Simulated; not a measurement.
**CH₆AlBO: density, localisation and related maps**

Input

```
crystal:
  periodic: [false, false, false]
  atoms:
    - symbol: C
      position_ang: [-1.932723, 1.247048, -0.652060]
    - symbol: Al
      position_ang: [-0.599915, -0.074145, -1.150930]
    - symbol: B
      position_ang: [0.281281, -2.134517, 0.911272]
    - symbol: O
      position_ang: [-0.103853, -1.231863, 0.008534]
    - symbol: H
      position_ang: [-0.314154, -3.192830, 0.998698]
    - symbol: H
      position_ang: [1.223743, -1.892479, 1.642950]
    - symbol: H
      position_ang: [-1.536107, 2.269741, -0.770045]
    - symbol: H
      position_ang: [-2.271896, 1.132049, 0.388787]
    - symbol: H
      position_ang: [-2.817367, 1.179557, -1.307844]
    - symbol: H
      position_ang: [0.095329, -0.194461, -2.566145]
basis:
  gaussian:
    orbitals: def2-TZVPD
hamiltonian:
  xc: pbe0
output:
  forces: true
  orbitals: {seedname: orbitals}
```

Command:

```sh
dft run input.yaml --threads 2 --pin off --max-ram 4350MiB --events-out events.jsonl --progress --plain --runs-dir runs
```

Geometry: PBE0-D3(BJ)/def2-SVP.

Theory: isolated molecule in a Gaussian basis; Kohn-Sham density functional theory, functional PBE0.

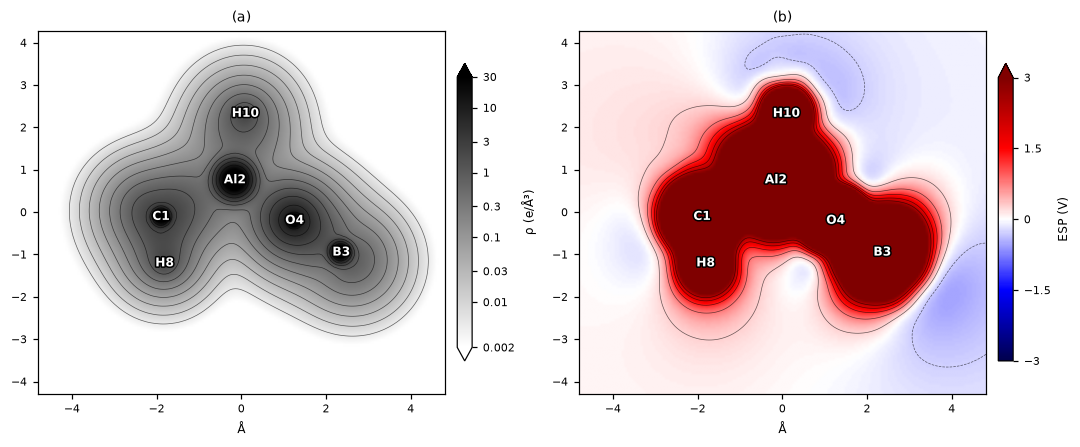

Figure 1. (a) total electron density; (b) molecular electrostatic potential on the plane of atoms C1, Al2 and O4.

Question: Describe what can be read from this map.

Answer: The plane passes through C, Al, B, O and H nuclei.
B–O (1.33 Å): ρ is about 2.2 e/Å³ halfway.
Al–O (1.71 Å): ρ at the midpoint is about 0.83 e/Å³.
C–Al (1.94 Å): ρ at the midpoint is about 0.74 e/Å³.
C–H (1.10 Å): ρ is about 1.9 e/Å³ halfway.
Al–H (1.58 Å): ρ at the midpoint is about 0.57 e/Å³.
In this plane, outside the dense part of the molecule, the potential is most negative (−0.5 V) near H6, which lies off the plane.

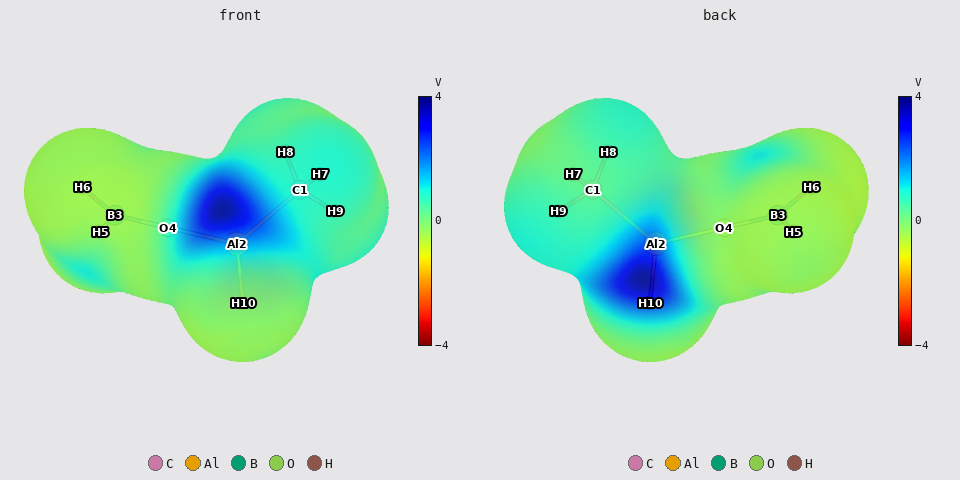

Figure 2. The electrostatic potential painted on the density surface at 0.002 e/bohr³, seen from the front and from behind; red is negative and blue positive.

Question: Where is the surface potential most negative and most positive?

Answer: The most negative region (about −0.5 V) lies over H5 and H6, the most positive (about +3.6 V) over Al2.

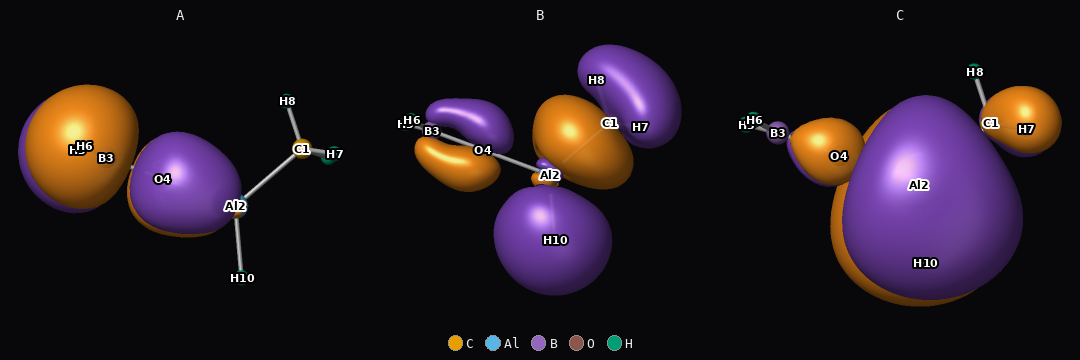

Figure 3. Three frontier orbitals at ±0.06 Å⁻³ᐟ² (orange and purple are the two phases), in no order.

Question: Which picture is the HOMO−1, the HOMO and the LUMO?

Answer: B is the HOMO−1 (−8.28 eV). By Hirshfeld shares it lies mainly on C1 (about 35 %), Al2 (about 25 %) and H10 (about 25 %). A is the HOMO (−7.78 eV). Its weight (Hirshfeld) is mainly on O4 (about 30 %), B3 (about 25 %), H6 (about 20 %) and H5 (about 20 %). C is the LUMO (−0.85 eV). It lies mainly on Al2 (about 75 %) and H10 (about 5 %).

Question: What is the HOMO–LUMO gap?

Answer: 6.93 eV between the orbital energies.

Cost: the run behind this (10 atoms in its input) took 5.7 s of wall time on 2 threads of Arm Neoverse V1. The host was shared, so the time is rough. The program was a development build.
